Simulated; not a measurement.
# Shell filling in a hard-walled sphere of radius 4.64 bohr*, with a point charge of +1 at the centre, N = 1 to 9

Which level does each new electron take in a hard-walled sphere of radius 4.64 bohr*, with a point charge of +1 at the centre, and at which counts is the dot hardest to charge further? Each count tries a few candidate levels and keeps the lowest.

Program: a radial solver, version 2. Model: non-relativistic spin-polarised Kohn-Sham, LDA (Slater exchange, Perdew-Wang correlation), spherically averaged shells. All values are calculated.

## 1. What is given

| Property | Result |
| --- | --- |
| well | a hard-walled sphere of radius 4.64 bohr*, with a point charge of +1 at the centre |
| functional | LDA (Slater exchange, Perdew-Wang correlation) |
| levels | named by radial order: 1s, 1p, 1d, 2s, 1f and so on |
| units | effective atomic units, hartree* and bohr* |
| configuration carried in | none |

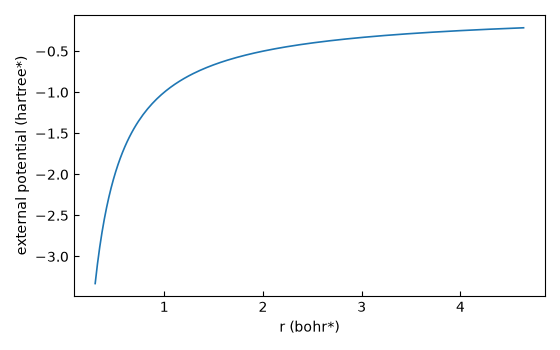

The external potential that the electrons feel; the hard wall stands at the right edge.

## 2. N = 1

Trying: add 1s up. Settings of this run:

```ini
kind = hard wall
xc = PW
radius = 4.64  # bohr
z = 1  # e
electrons = 1
background = 0  # e
configuration = 1s(up 1, down 0)
```

On the command line:

```sh
python run_model.py task.json out
```

task.json names the series; the program runs every candidate in turn, and a move starts from the lowest state found so far. In the records, mag is the spin moment and err the last SCF error; their hartree and bohr are effective units.

Main fields of the result record, rounded:

```text
{
  "status": "converged",
  "energy_total [hartree]": -0.469903244,
  "energy_kinetic [hartree]": 0.5138434,
  "energy_external [hartree]": -1.006946,
  "energy_hartree [hartree]": 0.3174791,
  "energy_xc [hartree]": -0.2942802,
  "energy_background [hartree]": 0.0,
  "orbitals [level, occupation, hartree, mean radius in bohr]": [
    ["1s up", 1, -0.246331, 1.45584]
  ],
  "r2_mean [bohr^2]": 2.720647,
  "mag [bohr magneton]": 1,
  "err": 1.2e-09
}
```

Kept: 1s(up 1, down 0).

## 3. 2 electrons

Trying: add 1s down. Settings of this run:

```ini
kind = hard wall
xc = PW
radius = 4.64  # bohr
z = 1  # e
electrons = 2
background = 0  # e
configuration = 1s2
```

Main fields of the result record, rounded:

```text
{
  "status": "converged",
  "energy_total [hartree]": -0.415399521,
  "energy_kinetic [hartree]": 0.7194673,
  "energy_external [hartree]": -1.639492,
  "energy_hartree [hartree]": 1.032339,
  "energy_xc [hartree]": -0.5277135,
  "energy_background [hartree]": 0.0,
  "orbitals [level, occupation, hartree, mean radius in bohr]": [
    ["1s up", 1, 0.228212, 1.77027],
    ["1s down", 1, 0.228212, 1.77027]
  ],
  "r2_mean [bohr^2]": 3.91017,
  "mag [bohr magneton]": 0,
  "err": 3e-10,
  "alpha [bohr^3]": 10.90254
}
```

Trying: add 1p up. Changed: configuration = 1s(up 1, down 0) 1p(up 1, down 0).

Result:

```text
{
  "status": "converged",
  "energy_total [hartree]": -0.0854111646,
  "energy_kinetic [hartree]": 0.9163017,
  "energy_external [hartree]": -1.348172,
  "energy_hartree [hartree]": 0.8523496,
  "energy_xc [hartree]": -0.505891,
  "energy_background [hartree]": 0.0,
  "orbitals [level, occupation, hartree, mean radius in bohr]": [
    ["1s up", 1, 0.0882105, 1.59835],
    ["1p up", 1, 0.517795, 2.62952]
  ],
  "r2_mean [bohr^2]": 5.374642,
  "mag [bohr magneton]": 2,
  "err": 1.7e-09
}
```

| candidate | configuration | above the lowest (hartree*) |
| --- | --- | --- |
| add 1s down | 1s2 | lowest |
| add 1p up | 1s(up 1, down 0) 1p(up 1, down 0) | 0.330 |

The series goes on from 1s2.

From the same record, its empty bound levels (hartree) and its density (bohr, e/bohr³):

```text
empty: [["1p up", 0.59602], ["1d up", 0.91296], ["2s up", 0.80569], ["1p down", 0.59602], ["1d down", 0.91296], ["2s down", 0.80569]]
r: [0.0791, 0.3128, 0.5464, 0.7801, 1.014, 1.247, 1.481, 1.715, 1.948, 2.182, 2.416, 2.649, 2.883, 3.117, 3.35, 3.584, 3.818, 4.051, 4.285, 4.519]
n: [0.3401, 0.2156, 0.1395, 0.09233, 0.0625, 0.04323, 0.03035, 0.02156, 0.01545, 0.01107, 0.007888, 0.005565, 0.003843, 0.002575, 0.001655, 0.000996, 0.0005429, 0.0002512, 8.227e-05, 8.726e-06]
```

## 4. Electron number 3

Trying: add 1p up. Settings of this run:

```ini
kind = hard wall
xc = PW
radius = 4.64  # bohr
z = 1  # e
electrons = 3
background = 0  # e
configuration = 1s2 1p(up 1, down 0)
```

Main fields of the result record, rounded:

```text
{
  "status": "converged",
  "energy_total [hartree]": 0.305693539,
  "energy_kinetic [hartree]": 1.129695,
  "energy_external [hartree]": -1.936073,
  "energy_hartree [hartree]": 1.858667,
  "energy_xc [hartree]": -0.7465961,
  "energy_background [hartree]": 0.0,
  "orbitals [level, occupation, hartree, mean radius in bohr]": [
    ["1s up", 1, 0.529508, 1.911],
    ["1p up", 1, 0.851888, 2.75551],
    ["1s down", 1, 0.555164, 1.85862]
  ],
  "r2_mean [bohr^2]": 5.640162,
  "mag [bohr magneton]": 1,
  "err": 1.2e-10
}
```

Trying: add 2s up. Changed: configuration = 1s2 2s(up 1, down 0).

Result:

```text
{
  "status": "converged",
  "energy_total [hartree]": 0.525608049,
  "energy_kinetic [hartree]": 1.581918,
  "energy_external [hartree]": -2.221684,
  "energy_hartree [hartree]": 1.969823,
  "energy_xc [hartree]": -0.8044498,
  "energy_background [hartree]": 0.0,
  "orbitals [level, occupation, hartree, mean radius in bohr]": [
    ["1s up", 1, 0.558464, 1.95914],
    ["2s up", 1, 1.08825, 2.28742],
    ["1s down", 1, 0.60207, 2.06323]
  ],
  "r2_mean [bohr^2]": 5.569625,
  "mag [bohr magneton]": 1,
  "err": 7.9e-10
}
```

| candidate | configuration | above the lowest (hartree*) |
| --- | --- | --- |
| add 1p up | 1s2 1p(up 1, down 0) | lowest |
| add 2s up | 1s2 2s(up 1, down 0) | 0.220 |

Lowest: 1s2 1p(up 1, down 0).

## 5. 4 electrons

Trying: add 1p up. Settings of this run:

```ini
kind = hard wall
xc = PW
radius = 4.64  # bohr
z = 1  # e
electrons = 4
background = 0  # e
configuration = 1s2 1p(up 2, down 0)
```

Main fields of the result record, rounded:

```text
{
  "status": "converged",
  "energy_total [hartree]": 1.29319823,
  "energy_kinetic [hartree]": 1.565498,
  "energy_external [hartree]": -2.233749,
  "energy_hartree [hartree]": 2.97511,
  "energy_xc [hartree]": -1.013661,
  "energy_background [hartree]": 0.0,
  "orbitals [level, occupation, hartree, mean radius in bohr]": [
    ["1s up", 1, 0.832305, 2.02427],
    ["1p up", 2, 1.12413, 2.8116],
    ["1s down", 1, 0.876424, 1.93959]
  ],
  "r2_mean [bohr^2]": 6.624748,
  "mag [bohr magneton]": 2,
  "err": 3e-10
}
```

Trying: add 1p down. Changed: configuration = 1s2 1p(up 1, down 1).

Result:

```text
{
  "status": "converged",
  "energy_total [hartree]": 1.32366003,
  "energy_kinetic [hartree]": 1.561622,
  "energy_external [hartree]": -2.227632,
  "energy_hartree [hartree]": 2.970899,
  "energy_xc [hartree]": -0.9812296,
  "energy_background [hartree]": 0.0,
  "orbitals [level, occupation, hartree, mean radius in bohr]": [
    ["1s up", 1, 0.849724, 1.989],
    ["1p up", 1, 1.1489, 2.81102],
    ["1s down", 1, 0.849724, 1.989],
    ["1p down", 1, 1.1489, 2.81102]
  ],
  "r2_mean [bohr^2]": 6.63939,
  "mag [bohr magneton]": 0,
  "err": 3.4e-10
}
```

Trying: add 2s up. Changed: configuration = 1s2 1p(up 1, down 0) 2s(up 1, down 0).

Result:

```text
{
  "status": "converged",
  "energy_total [hartree]": 1.52647113,
  "energy_kinetic [hartree]": 2.031841,
  "energy_external [hartree]": -2.540243,
  "energy_hartree [hartree]": 3.097992,
  "energy_xc [hartree]": -1.063119,
  "energy_background [hartree]": 0.0,
  "orbitals [level, occupation, hartree, mean radius in bohr]": [
    ["1s up", 1, 0.859614, 2.08641],
    ["1p up", 1, 1.13663, 2.83921],
    ["2s up", 1, 1.37605, 2.21134],
    ["1s down", 1, 0.92521, 2.17493]
  ],
  "r2_mean [bohr^2]": 6.509044,
  "mag [bohr magneton]": 2,
  "err": 1e-09
}
```

Trying: move 1p up to 1p down: the same state as a run above.

| candidate | configuration | above the lowest (hartree*) |
| --- | --- | --- |
| add 1p up | 1s2 1p(up 2, down 0) | lowest |
| add 1p down | 1s2 1p(up 1, down 1) | 0.0305 |
| add 2s up | 1s2 1p(up 1, down 0) 2s(up 1, down 0) | 0.233 |
| move 1p up to 1p down | 1s2 1p(up 1, down 1) | 0.0305 |

Lowest: 1s2 1p(up 2, down 0).

From the same record, its empty bound levels (hartree) and its density (bohr, e/bohr³):

```text
empty: [["1d up", 1.4119], ["2s up", 1.3563], ["1f up", 1.7605], ["1p down", 1.1866], ["1d down", 1.4751], ["2s down", 1.3926], ["1f down", 1.8224]]
r: [0.103, 0.3354, 0.5678, 0.8002, 1.033, 1.265, 1.498, 1.73, 1.962, 2.195, 2.427, 2.66, 2.892, 3.125, 3.357, 3.589, 3.822, 4.054, 4.287, 4.519]
n: [0.252, 0.1617, 0.1075, 0.07466, 0.05462, 0.04227, 0.03444, 0.02931, 0.02569, 0.02282, 0.02023, 0.01761, 0.01485, 0.01194, 0.009002, 0.006221, 0.00379, 0.001907, 0.0006602, 7.292e-05]
```

## 6. 5 electrons

Trying: add 1p up. Settings of this run:

```ini
kind = hard wall
xc = PW
radius = 4.64  # bohr
z = 1  # e
electrons = 5
background = 0  # e
configuration = 1s2 1p(up 3, down 0)
```

Main fields of the result record, rounded:

```text
{
  "status": "converged",
  "energy_total [hartree]": 2.55492988,
  "energy_kinetic [hartree]": 2.023916,
  "energy_external [hartree]": -2.527528,
  "energy_hartree [hartree]": 4.371327,
  "energy_xc [hartree]": -1.312785,
  "energy_background [hartree]": 0.0,
  "orbitals [level, occupation, hartree, mean radius in bohr]": [
    ["1s up", 1, 1.13153, 2.12535],
    ["1p up", 3, 1.39951, 2.85986],
    ["1s down", 1, 1.19072, 2.01622]
  ],
  "r2_mean [bohr^2]": 7.302503,
  "mag [bohr magneton]": 3,
  "err": 6.7e-10
}
```

Trying: add 1p down. Changed: configuration = 1s2 1p(up 2, down 1).

Result:

```text
{
  "status": "converged",
  "energy_total [hartree]": 2.6069529,
  "energy_kinetic [hartree]": 2.019296,
  "energy_external [hartree]": -2.519286,
  "energy_hartree [hartree]": 4.365088,
  "energy_xc [hartree]": -1.258145,
  "energy_background [hartree]": 0.0,
  "orbitals [level, occupation, hartree, mean radius in bohr]": [
    ["1s up", 1, 1.14524, 2.09689],
    ["1p up", 2, 1.41846, 2.85968],
    ["1s down", 1, 1.16419, 2.06396],
    ["1p down", 1, 1.44365, 2.85926]
  ],
  "r2_mean [bohr^2]": 7.319553,
  "mag [bohr magneton]": 1,
  "err": 5.7e-10
}
```

Trying: add 2s up. Changed: configuration = 1s2 1p(up 2, down 0) 2s(up 1, down 0).

Result:

```text
{
  "status": "converged",
  "energy_total [hartree]": 2.80031674,
  "energy_kinetic [hartree]": 2.50239,
  "energy_external [hartree]": -2.852972,
  "energy_hartree [hartree]": 4.506212,
  "energy_xc [hartree]": -1.355314,
  "energy_background [hartree]": 0.0,
  "orbitals [level, occupation, hartree, mean radius in bohr]": [
    ["1s up", 1, 1.15838, 2.19839],
    ["1p up", 2, 1.41136, 2.88542],
    ["2s up", 1, 1.66632, 2.14517],
    ["1s down", 1, 1.24051, 2.27674]
  ],
  "r2_mean [bohr^2]": 7.163108,
  "mag [bohr magneton]": 3,
  "err": 1.5e-09
}
```

Trying: move 1p up to 1p down: the same state as a run above.

| candidate | configuration | above the lowest (hartree*) |
| --- | --- | --- |
| add 1p up | 1s2 1p(up 3, down 0) | lowest |
| add 1p down | 1s2 1p(up 2, down 1) | 0.0520 |
| add 2s up | 1s2 1p(up 2, down 0) 2s(up 1, down 0) | 0.245 |
| move 1p up to 1p down | 1s2 1p(up 2, down 1) | 0.0520 |

Lowest: 1s2 1p(up 3, down 0).

(Continued in part 2 of 2.)
